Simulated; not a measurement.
# S on the Cl site in KCl: how the atoms around it move

S on the Cl site in KCl, a crystal with space group Fm3̄m: charge state −1, in a supercell of 64 atoms. The atoms were relaxed with PBE.

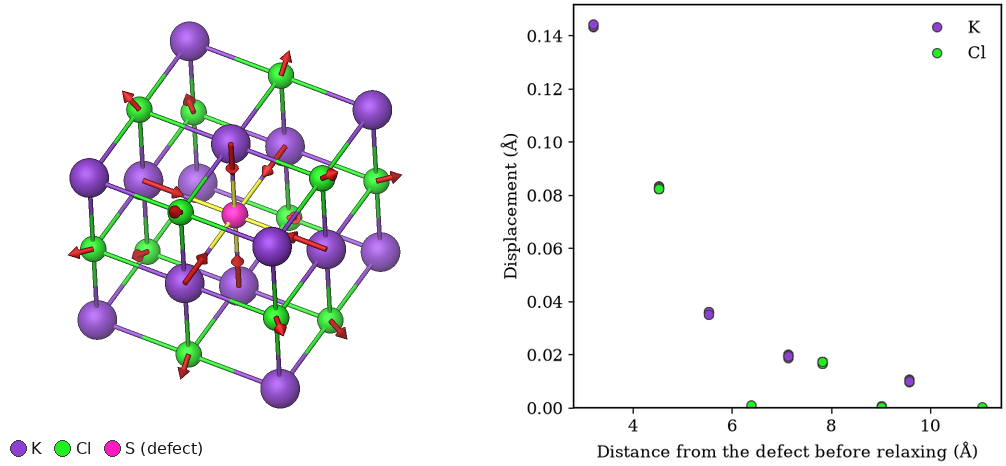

Left: the surroundings of the defect before relaxing, with arrows 10 times as long as the displacements. Right: how far each other atom moves.

The nearest neighbours of the S atom are six K. Their distance from it shrinks from 3.19 to 3.05 Å on average. The largest displacement of another atom is 0.14 Å; beyond 6.4 Å, half the shortest distance between a defect and its periodic image, no atom moves by more than 0.03 Å.

The run (relaxation of atoms, PBE, K32SCl31, 64 atoms, charge -1, k-mesh 1×1×1, cutoff 420 eV) took 62 s on 4 threads of Arm Neoverse V1, shared host.
